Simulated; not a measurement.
# Ca4Pt3: one candidate of a structure search

Aim: relax a trial structure of Ca4Pt3 and see where it ends.

Computed with an electronic-structure code (DFT PBE, scalar-relativistic, plane waves, PAW, unless a step's input says otherwise).

### 1 The structure to begin with

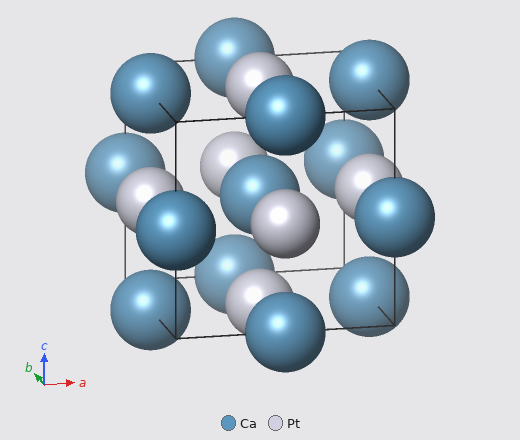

The starting structure, seen slightly off an axis (calcium blue, platinum light grey). Atoms on the faces are drawn again on the opposite ones.

Coordinates:

```xyz
7
Lattice="4.8922 0.0000 0.0000 0.0000 4.8922 0.0000 0.0000 0.0000 4.8922" Properties=species:S:1:pos:R:3 pbc="T T T"
Ca    2.4461    2.4461    2.4461
Ca    2.4461    0.0000    0.0000
Ca    0.0000    2.4461    0.0000
Ca    0.0000    0.0000    2.4461
Pt    2.4461    2.4461    0.0000
Pt    0.0000    2.4461    2.4461
Pt    2.4461    0.0000    2.4461
```

A structure generator made this guess: species swapped into a database cell of W3N4 (Pm-3m, No. 221), with Pt on the W sites and Ca on the N sites. The dimensions are guesses.

### 2 The guess as it stands, on a coarse mesh

Input file input.yaml:

```yaml
crystal:
  lattice:
    - [4.89221847, 0.0, 0.0]
    - [0.0, 4.89221847, 0.0]
    - [0.0, 0.0, 4.89221847]
  atoms:
    - { symbol: Ca, position: [0.5, 0.5, 0.5] }
    - { symbol: Ca, position: [0.5, 0.0, 0.0] }
    - { symbol: Ca, position: [0.0, 0.5, 0.0] }
    - { symbol: Ca, position: [0.0, 0.0, 0.5] }
    - { symbol: Pt, position: [0.5, 0.5, 0.0] }
    - { symbol: Pt, position: [0.0, 0.5, 0.5] }
    - { symbol: Pt, position: [0.5, 0.0, 0.5] }
basis:
  ecutwfc: 420
kpoints:
  mp_grid: { grid: [4, 4, 4] }
hamiltonian:
  xc: pbe
scf:
  occupations: { method: gaussian, width: 0.1 }
  lower_state_search: "off"
output:
  forces: true
  stress: true
  eigenvalues: true
```

Command:

```bash
$ dft run input.yaml --threads 1 --pin off --max-ram 2048MiB --backend cpu --events-out ev --progress --plain --runs-dir out
```

Log, cut to the lines that bear on the results:

```text
[...]
SCF converged after 7 iterations
Free energy (F): -44830.248602 eV
[...]
E sigma→0 (E₀):  -44830.238353 eV
Entropy (-TS):   -0.020499 eV (-2.928 meV/atom)
Fermi energy:    17.153556 eV
[...]
--- Forces (eV/Å), atoms counted from 1 ---
  atom   1  Ca     0.00000000    -0.00000000    -0.00000000
  atom   2  Ca    -0.00000000    -0.00000000    -0.00000000
  atom   3  Ca     0.00000000     0.00000000    -0.00000000
  atom   4  Ca     0.00000000     0.00000000    -0.00000000
  atom   5  Pt     0.00000000     0.00000000    -0.00000000
  atom   6  Pt     0.00000000     0.00000000     0.00000000
  atom   7  Pt     0.00000000    -0.00000000     0.00000000
[...]
--- Stress (GPa, compression-positive) ---
       68.571565       0.000000       0.000000
        0.000000      68.571565       0.000000
       -0.000000       0.000000      68.571565
  P = ⅓ Tr σ = 68.5716 GPa (685.716 kbar)
--- Band table (eV; the first three rows and the last of 10) ---
[...]
```

Run time: 4.4 s. Hardware: 1 thread of Arm Neoverse V1, shared host; peak memory 0.37 GiB.

The probe gives pressure 68.6 GPa, largest force 0.00 eV/Å, gap on this mesh none (metal). A guess like this is first relaxed loosely on the coarse mesh.

(Part 1 of 3 ends here.)
